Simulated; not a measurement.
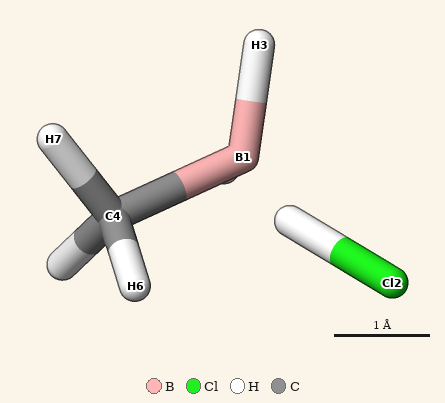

Figure 1. The structure as given in the input (stick view, seen at a tilt; atoms are numbered from 1 in the order of the input).

# Geometry relaxation, with input and output: CH$_{6}$BCl

- system: CH$_{6}$BCl
- method: RKS PBE0-D4/def2-SVP

The input holds or restrains some coordinates. It belongs to a series of runs on one base structure; here: pulled along the bonds that form and break, towards end B. Figures and captions count atoms from 1; the log counts them from 0 in places.

**Input file**
```yaml
crystal:
  periodic: [false, false, false]
  atoms:
    - { symbol: B, position_ang: [0.0, 0.0, 0.0] }
    - { symbol: Cl, position_ang: [0.0, 0.0, 2.21] }
    - { symbol: H, position_ang: [1.0305, 0.0, -0.595] }
    - { symbol: C, position_ang: [-1.3856, 0.0, -0.8] }
    - { symbol: H, position_ang: [-1.9458, -0.9305, -0.5708] }
    - { symbol: H, position_ang: [-1.9898, 0.8797, -0.4946] }
    - { symbol: H, position_ang: [-1.1839, 0.0508, -1.8903] }
    - { symbol: H, position_ang: [0.0623, -1.4126, 0.4698] }
    - { symbol: H, position_ang: [0.0555, -1.258, 1.3665] }
basis:
  gaussian: { orbitals: def2-SVP }
hamiltonian:
  xc: pbe0
  dispersion: d4
relax:
  f_tol: 0.15
  max_steps: 25
  restrain:
    - { distance: [0, 7], at: 1.19, k: 30.0 }
    - { distance: [8, 1], at: 1.37, k: 30.0 }
    - { distance: [0, 1], at: 3.06, k: 30.0 }
    - { distance: [8, 7], at: 1.86, k: 30.0 }
```

Command:
```bash
dft run input.yaml --threads 1 --pin off --max-ram 2048MiB --backend cpu --events-out ev --progress --plain --runs-dir out
```

**The program's output**
```
The last accepted step is kept in [file] (removed where the run ends without a failure and the disk answers)
Engine: dft, aarch64-unknown-linux-gnu
Functional definition: PBE0
  parameter a = 0.25
  parameter kappa = 0.804
  parameter beta = 0.06672455060314922
  exchange = (1 - a)*pbe_x(kappa = kappa, mu = beta*pi^2/3) + a*exact_x
  correlation = pbe_c(beta = beta)
830 factors; integrals over basis functions are off by at most 3.9e-4 eV
mean field evaluation 1: about -14316.0559 eV, gradient 3.9e1 eV
mean field evaluation 2: about -14314.6674 eV, gradient 4.3e1 eV
mean field evaluation 4: about -14319.8490 eV, gradient 2.0e0 eV
mean field evaluation 8: about -14319.8845 eV, gradient 5.1e-2 eV
mean field evaluation 16: about -14319.8845 eV, gradient 2.9e-5 eV
mean field -14319.88452876 eV, -526.2460500655 hartree, gradient 2.9e-5 eV, S^2 0.000000; 0 other end points of the search recorded, 0 dependent functions left out
the calculation of the forces begins
reference -14319.88455201 eV, -526.2460509202 hartree; 17, 17 occupied and 59, 59 virtual orbitals, 830 factors
relax step   1: F+E_penalty+E_count = -14319.99697293 eV  Δ(F+E_penalty+E_count) = +0.000e0 eV  max|allowed force component| = 3.313e0 eV/Å  E_restraint = 26.04419912 eV  max|allowed force component, restraints' pulls added| = 3.268e1 eV/Å  Δτ_max = 0.0000 Å  (25 SCF iters, accepted)
  distance B 0 - H 7 = 1.4900 Å
  distance H 8 - Cl 1 = 1.5156 Å
  distance B 0 - Cl 1 = 2.2100 Å
  distance H 8 - H 7 = 0.9100 Å
these checks for a lower state are left out or cut short: starts, cluster_reference, orbital_swaps, neighbouring_geometries, increment
831 factors; integrals over basis functions are off by at most 1.3e-3 eV
mean field -14320.19520247 eV, -526.2574671138 hartree, gradient 2.1e-5 eV, S^2 0.000000; 0 other end points of the search recorded, 0 dependent functions left out
[... from here on the field's lines of each further geometry are left out, up to the last ...]
relax step   2: F+E_penalty+E_count = -14320.30269457 eV  Δ(F+E_penalty+E_count) = -3.057e-1 eV  max|allowed force component| = 3.987e0 eV/Å  E_restraint = 10.65600379 eV  max|allowed force component, restraints' pulls added| = 1.945e1 eV/Å  Δτ_max = 0.1950 Å  (33 SCF iters, accepted)
relax step   3: F+E_penalty+E_count = -14320.80520574 eV  Δ(F+E_penalty+E_count) = -5.025e-1 eV  max|allowed force component| = 2.414e0 eV/Å  E_restraint = 2.04977298 eV  max|allowed force component, restraints' pulls added| = 8.470e0 eV/Å  Δτ_max = 0.1948 Å  (27 SCF iters, accepted)
relax step   4: F+E_penalty+E_count = -14321.13933169 eV  Δ(F+E_penalty+E_count) = -3.341e-1 eV  max|allowed force component| = 2.093e0 eV/Å  E_restraint = 0.04240749 eV  max|allowed force component, restraints' pulls added| = 2.116e0 eV/Å  Δτ_max = 0.1944 Å  (27 SCF iters, accepted)
relax step   5: F+E_penalty+E_count = -14321.32250572 eV  Δ(F+E_penalty+E_count) = -1.832e-1 eV  max|allowed force component| = 1.062e0 eV/Å  E_restraint = 0.01880322 eV  max|allowed force component, restraints' pulls added| = 1.117e0 eV/Å  Δτ_max = 0.2000 Å  (27 SCF iters, accepted)
relax step   6: F+E_penalty+E_count = -14321.31543515 eV  Δ(F+E_penalty+E_count) = +7.071e-3 eV  max|allowed force component| = 1.814e0 eV/Å  E_restraint = 0.02740552 eV  max|allowed force component, restraints' pulls added| = 2.547e0 eV/Å  Δτ_max = 0.1920 Å  (27 SCF iters, rejected (line search))
relax step   7: F+E_penalty+E_count = -14321.43545094 eV  Δ(F+E_penalty+E_count) = -1.129e-1 eV  max|allowed force component| = 9.794e-1 eV/Å  E_restraint = 0.01479667 eV  max|allowed force component, restraints' pulls added| = 4.223e-1 eV/Å  Δτ_max = 0.0931 Å  (28 SCF iters, accepted)
relax step   8: F+E_penalty+E_count = -14321.48075388 eV  Δ(F+E_penalty+E_count) = -4.530e-2 eV  max|allowed force component| = 9.293e-1 eV/Å  E_restraint = 0.01743600 eV  max|allowed force component, restraints' pulls added| = 2.627e-1 eV/Å  Δτ_max = 0.0970 Å  (27 SCF iters, accepted)
the calculation of the forces begins
reference -14321.39778363 eV, -526.3016611564 hartree; 17, 17 occupied and 59, 59 virtual orbitals, 830 factors
relax step   9: F+E_penalty+E_count = -14321.49566440 eV  Δ(F+E_penalty+E_count) = -1.491e-2 eV  max|allowed force component| = 8.124e-1 eV/Å  E_restraint = 0.02180131 eV  max|allowed force component, restraints' pulls added| = 1.089e-1 eV/Å  Δτ_max = 0.1500 Å  (26 SCF iters, accepted)
```

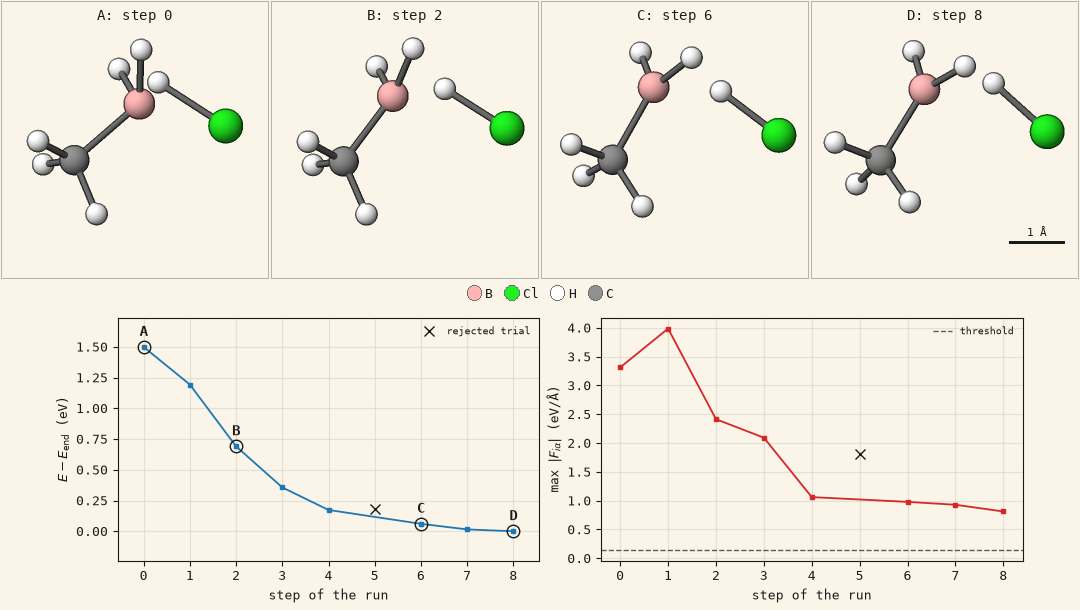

Figure 2. Frames of the restrained relaxation (ball-and-stick view, seen at a tilt) above the curves, on which the letters mark them (the first geometry is step 0 here and step 1 in the log).

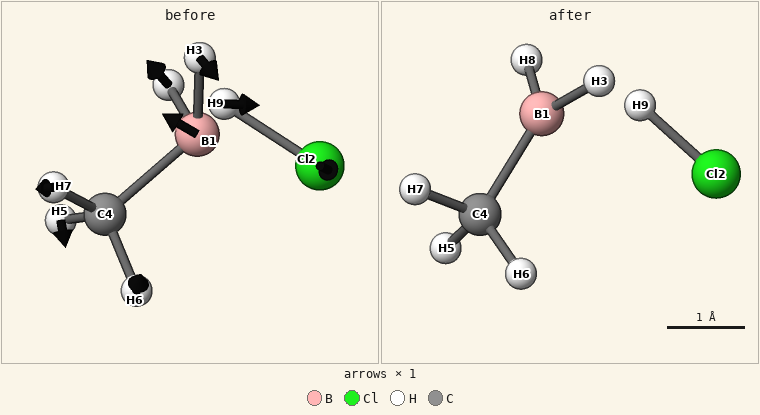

Figure 3. Before (left) and after (right) the restrained relaxation, at one scale (ball-and-stick view, seen at a tilt). The black arrows give the displacements, at true length. The atom that moves furthest after the best rigid fit is B1 (0.53 Å). Largest moves by element: B 0.53 Å, H 0.53 Å, Cl 0.51 Å, C 0.06 Å. Distances before and after: B1–H8 1.490 → 1.203 Å, Cl2–H9 1.516 → 1.334 Å, B1–C4 1.600 → 1.553 Å, B1–H3 1.190 → 1.209 Å. Among the angles that change: H3–B1–H8 97.0° → 117.1°, C4–B1–H8 101.2° → 121.2°, B1–C4–H7 109.5° → 103.0°. After 8 geometry steps the energy has fallen by 1.499 eV. Largest force component: 3.3 eV/Å at the start, 0.81 eV/Å at the end. The line search rejected the trial step at point 5 (counted from 0) and went back. (Atoms are counted from 1 in the order of the input.)

```
  distance B 0 - H 7 = 1.2025 Å
  distance H 8 - Cl 1 = 1.3341 Å
  distance B 0 - Cl 1 = 3.0568 Å
  distance H 8 - H 7 = 1.8601 Å
830 factors; integrals over basis functions are off by at most 8.3e-4 eV
mean field -14321.39775898 eV, -526.3016602505 hartree, gradient 1.3e-5 eV, S^2 0.000000; 1 other end points of the search recorded, 0 dependent functions left out
the calculation of the forces begins
reference -14321.39778363 eV, -526.3016611564 hartree; 17, 17 occupied and 59, 59 virtual orbitals, 830 factors
Total energy: -14321.49568905 eV, -526.3052591141 hartree
Atom 0 at     0.013193    -0.398560    -0.363475 Å, force    -0.116576     0.464711    -0.103464 eV/Å
Atom 1 at    -0.098647    -0.155359     2.681623 Å, force     0.247347    -0.812421    -0.776898 eV/Å
Atom 2 at     0.931181     0.380251    -0.473338 Å, force     0.016489    -0.006364     0.013154 eV/Å
Atom 3 at    -1.417835    -0.029845    -0.841646 Å, force     0.045465     0.032268    -0.090546 eV/Å
Atom 4 at    -2.223793    -0.680225    -0.481386 Å, force    -0.057793    -0.036078     0.042488 eV/Å
Atom 5 at    -1.687506     1.029558    -0.700271 Å, force     0.052038    -0.076780    -0.006008 eV/Å
Atom 6 at    -1.359559    -0.177547    -1.944507 Å, force    -0.006661     0.014936     0.079390 eV/Å
Atom 7 at     0.280200    -1.513168     0.000426 Å, force     0.071333    -0.379644     0.126661 eV/Å
Atom 8 at     0.205965    -1.125707     1.818175 Å, force    -0.251643     0.799373     0.715224 eV/Å
Dipole moment:    -0.079938    -0.148858    -0.215489 e Å
```

**Trajectory as extended XYZ (Å, eV, eV/Å), 9 frames, from step=1 to step=9**
```
9
Properties=species:S:1:pos:R:3:forces:R:3 step=1 energy=-14319.99697
B     0.0000    0.0000    0.0000   -1.0137  -3.3125   0.6010
Cl    0.0000    0.0000    2.2100   -0.0837   2.2881   0.5625
H     1.0305    0.0000   -0.5950    0.7895   0.7965   0.6361
C    -1.3856    0.0000   -0.8000    0.1906   0.5593   1.0353
H    -1.9458   -0.9305   -0.5708   -0.0082   0.4752  -0.1292
H    -1.9898    0.8797   -0.4946   -0.1159  -0.2552  -0.2898
H    -1.1839    0.0508   -1.8903   -0.0127   0.0328   0.3717
H     0.0623   -1.4126    0.4698    0.2052  -0.5942  -1.7570
H     0.0555   -1.2580    1.3665    0.0489   0.0100  -1.0307
9
Properties=species:S:1:pos:R:3:forces:R:3 step=2 energy=-14320.30270
B    -0.0041   -0.0858   -0.1223   -0.6247  -3.9869   0.5491
Cl    0.0000    0.0022    2.3775    0.0437  -0.6936  -0.8421
H     1.0511    0.0083   -0.6000    1.2387   1.2806   0.1505
C    -1.3953    0.0022   -0.8040   -0.4001   0.5476   0.5697
H    -1.9482   -0.9265   -0.5726   -0.1604   0.4279  -0.1720
H    -1.9912    0.8796   -0.4958   -0.0869  -0.0716  -0.2981
H    -1.1865    0.0515   -1.8887   -0.1545   0.1053   0.0922
H     0.0638   -1.3975    0.2754    0.1824   0.7619  -0.0120
H     0.0538   -1.2047    1.5261   -0.0381   1.6287  -0.0373
9
Properties=species:S:1:pos:R:3:forces:R:3 step=3 energy=-14320.80521
B    -0.0059   -0.2025   -0.2718    0.1765  -2.4140   0.4319
Cl    0.0028   -0.0235    2.5157    0.0570  -1.2574  -0.9434
H     1.0795    0.0387   -0.6059    0.9738   1.4606  -0.1549
C    -1.4101    0.0079   -0.8080   -0.6355   0.2975   0.0314
H    -1.9548   -0.9196   -0.5771   -0.3874   0.3450  -0.2055
H    -1.9926    0.8833   -0.4986   -0.0088   0.1782  -0.2114
H    -1.1935    0.0558   -1.8899   -0.3669   0.1223  -0.1844
H     0.0669   -1.3651    0.1196    0.2331  -0.2403   0.4718
H     0.0509   -1.1456    1.7117   -0.0417   1.5081   0.7644
9
Properties=species:S:1:pos:R:3:forces:R:3 step=4 energy=-14321.13933
B    -0.0031   -0.3455   -0.4035    2.0930   0.5068   0.4193
Cl    0.0058   -0.0281    2.6218    0.0130  -0.6796  -0.4679
H     1.1627    0.1784   -0.6221   -1.7461  -0.1906   0.1457
C    -1.4340    0.0099   -0.8230    0.0688  -0.3107  -0.2311
H    -2.0192   -0.8913   -0.6027   -0.4734   0.2200  -0.1736
H    -1.9728    0.9088   -0.5070    0.2298   0.2204  -0.0285
H    -1.2476    0.0656   -1.9137   -0.4355   0.0882  -0.2297
H     0.1030   -1.4448    0.0641    0.2570  -0.5923   0.1394
H     0.0484   -1.1236    1.8816   -0.0067   0.7378   0.4264
9
Properties=species:S:1:pos:R:3:forces:R:3 step=5 energy=-14321.32251
B     0.0248   -0.3992   -0.3709    1.0621   0.6104  -0.2709
Cl   -0.0993   -0.0401    2.6578    0.1504  -0.8149  -0.8928
H     1.0945    0.2155   -0.5741   -0.9128  -0.1489   0.2347
C    -1.4062   -0.0078   -0.7915   -0.0775  -0.3719   0.0521
H    -2.0594   -0.8559   -0.5390   -0.3316   0.2581  -0.1628
H    -1.8711    0.9391   -0.4855    0.2476   0.0964  -0.0439
H    -1.2733    0.0170   -1.8939   -0.2366   0.0493  -0.0643
H     0.1643   -1.5474   -0.0398    0.2208  -0.3913   0.3487
H     0.0688   -0.9919    1.7325   -0.1224   0.7128   0.7991
9
Properties=species:S:1:pos:R:3:forces:R:3 step=6 energy=-14321.31544 accepted=F
B     0.0662   -0.4248   -0.4167   -0.6744   0.4097   0.3658
Cl   -0.2773   -0.0706    2.6003    0.9728  -1.8138  -1.5290
H     1.0271    0.2968   -0.5226   -0.0094   0.0680  -0.1148
C    -1.4049   -0.0135   -0.7972    0.0835  -0.4129  -0.0616
H    -2.1598   -0.7551   -0.4419    0.3006   0.4621  -0.2028
H    -1.7348    1.0204   -0.5472    0.3158  -0.4122  -0.1367
H    -1.3742   -0.0869   -1.9155   -0.1641   0.0913   0.2646
H     0.2637   -1.5597   -0.0306    0.1320  -0.1698  -0.0266
H     0.2372   -1.0773    1.7669   -0.9568   1.7775   1.4411
9
Properties=species:S:1:pos:R:3:forces:R:3 step=7 energy=-14321.43545
B     0.0408   -0.4143   -0.3857    0.1492   0.3975   0.0053
Cl   -0.1078   -0.0466    2.6419    0.1872  -0.9794  -0.9427
H     1.0324    0.2745   -0.5380   -0.2577   0.0175   0.0358
C    -1.4014   -0.0260   -0.8021   -0.1304  -0.2860  -0.0429
H    -2.1273   -0.8109   -0.5267   -0.0358   0.2541  -0.0789
H    -1.7867    0.9664   -0.5138    0.2205  -0.0526  -0.0526
H    -1.3207   -0.0250   -1.9121   -0.1278   0.0508   0.0304
H     0.2306   -1.5495   -0.0239    0.1609  -0.3140   0.1842
H     0.0834   -1.0393    1.7561   -0.1661   0.9120   0.8613
9
Properties=species:S:1:pos:R:3:forces:R:3 step=8 energy=-14321.48075
B     0.0445   -0.4210   -0.3863   -0.1517   0.3033  -0.0657
Cl   -0.1275   -0.0777    2.6482    0.2135  -0.9293  -0.8714
H     0.9817    0.3275   -0.5298   -0.0162   0.0446   0.0094
C    -1.4007   -0.0443   -0.8175   -0.2123  -0.0632  -0.0087
H    -2.1850   -0.7587   -0.5025    0.1674   0.2062  -0.0559
H    -1.7026    0.9881   -0.5569    0.1152  -0.1764  -0.0627
H    -1.3646   -0.0706   -1.9305   -0.0189   0.0203   0.1076
H     0.2906   -1.5409   -0.0108    0.1008  -0.2903   0.1503
H     0.1068   -1.0730    1.7817   -0.1979   0.8848   0.7971
9
Properties=species:S:1:pos:R:3:forces:R:3 step=9 energy=-14321.49566
B     0.0132   -0.3986   -0.3635   -0.1166   0.4647  -0.1035
Cl   -0.0986   -0.1554    2.6816    0.2473  -0.8124  -0.7769
H     0.9312    0.3803   -0.4733    0.0165  -0.0064   0.0132
C    -1.4178   -0.0298   -0.8416    0.0455   0.0323  -0.0905
H    -2.2238   -0.6802   -0.4814   -0.0578  -0.0361   0.0425
H    -1.6875    1.0296   -0.7003    0.0520  -0.0768  -0.0060
H    -1.3596   -0.1775   -1.9445   -0.0067   0.0149   0.0794
H     0.2802   -1.5132    0.0004    0.0713  -0.3796   0.1267
H     0.2060   -1.1257    1.8182   -0.2516   0.7994   0.7152
```

**Summary**

| quantity | value |
| --- | --- |
| outcome | converged under the restraints of the input |
| total energy | −14321.4957 eV |
| mean-field energy | −14321.3978 eV |
| largest force (length of the vector) at the end, held atoms and coordinates included | 1.151 eV/Å |
| hardware | 1 thread of Arm Neoverse V1, 24 GiB of memory available, shared host |
| wall time | 26 s |
| peak memory | 0.14 GiB |
